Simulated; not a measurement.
# States layer by layer in Li/W(100)

The density of states of Li/W(100), projected onto the atoms of each layer (PBE, 5 × 5 k-points in the plane). Symbols along the top name the layers, the dashed line is the Fermi level. The brightest or darkest 1 % of values share one colour.

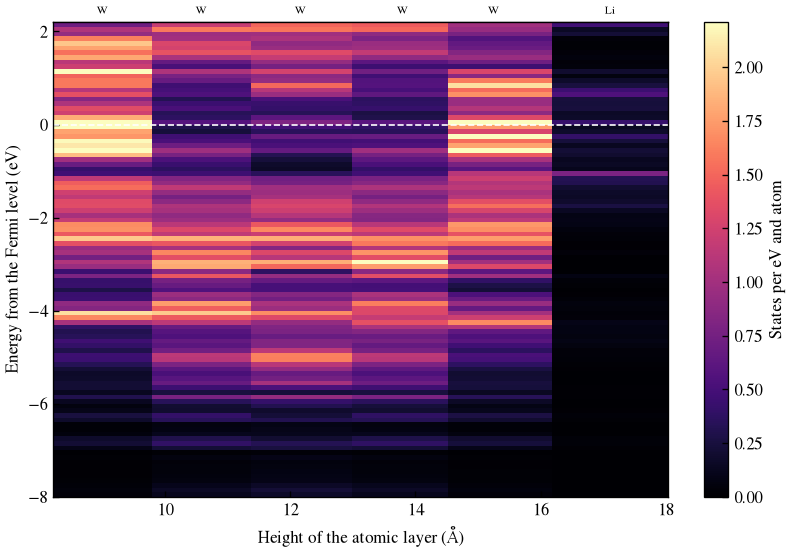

The filled Li states in this window gather around −1.4 eV: 54 % of them lie within 0.75 eV of it. Within 1 eV of the Fermi level the W layers at 9.0 and 15.3 Å have the most states, 1.58 per eV and atom, and the Li layer at 17.1 Å the fewest, 0.24. There is one Li atom to 20.0 Å² of surface. Li sits on the upper face alone, in hollows; whether it would rather sit elsewhere isn't told here. The lower face is bare. Only some of the empty bands were computed, so the map stops below the last of them and may lack states near its top. Spin–orbit coupling is left out.

Measured cost: 3.9 min on 4 threads of Arm Neoverse V2, shared host (relaxation of atoms and DOS, PBE, LiW10, 22 atoms, k-mesh 5×5×1, cutoff 420 eV).
